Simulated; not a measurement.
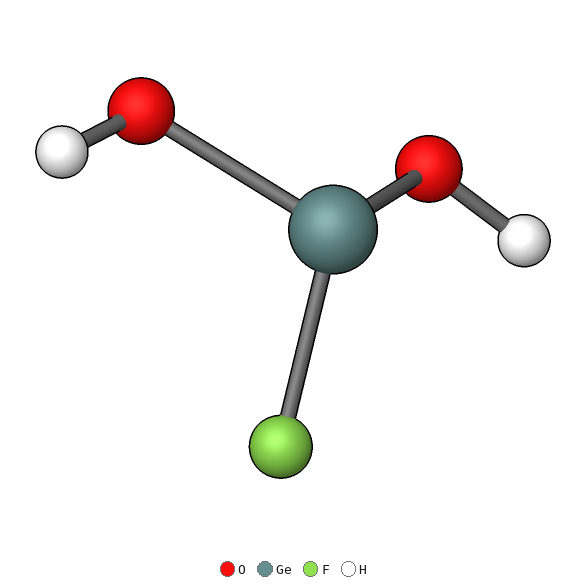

State: neutral, doublet. Sticks follow a distance rule. Harmonic vibrations computed with UKS PBE0-D4/def2-TZVP at a stationary point of the same level.

### Is this a minimum or a saddle point?

A minimum: no imaginary frequency, and the lowest mode lies at 33 cm⁻¹.

### How many vibrational modes are there, and where do they lie?

12 modes: 33, 192, 234, 262, 270, 664, 705, 720, 877, 923, 3878, 3879 cm⁻¹.

Time and hardware: the PBE0-D4/def2-TZVP vibrational analysis behind this (6 atoms in its input) needed 2.2 min of wall time on 2 threads of AMD EPYC 7R13. The host was shared with other jobs. The program was a development build.
